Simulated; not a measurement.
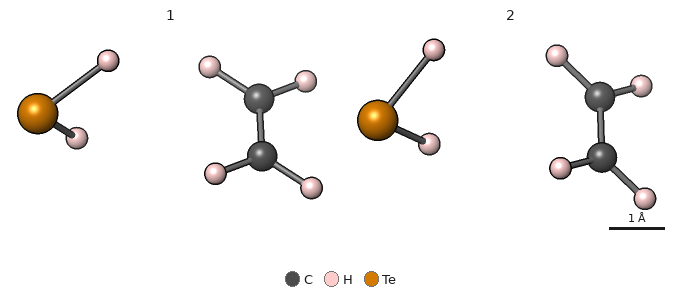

Two geometries of C2H6Te, drawn at one scale. One is the start of a relaxation, the other its converged end. The picture is a ball-and-stick view, seen at a tilt.

The calculation used RKS PBE0-D4/def2-TZVP. Set-up: force threshold 0.005 eV/Å; at most 200 steps.

### Which of the two is the end point?

Structure 1 is the relaxed one. Over 28 accepted moves (34 points after the start) the energy falls by 4.25 kJ/mol. The largest force component goes from 0.5 to 0.0038 eV/Å. The line search rejected the trial steps at points 4, 12, 19, 25, 31, 33 of the run. The forces were under the threshold at step 6, but the run went on from there. The atom that moves furthest after the best rigid fit is an H atom (0.37 Å). Largest moves by element: H 0.37 Å, Te 0.13 Å, C 0.06 Å. Near-neighbour distances that change, for instance: H–Te 1.681 → 1.656 Å, C–H 1.103 → 1.085 Å, C–C 1.341 → 1.323 Å. Cost: 52 s on 4 threads of Arm Neoverse V1, with other jobs on the host.

Limits of the set-up: the start holds two separate molecules, 2.8 Å apart at their closest, whose relative position is a soft coordinate.
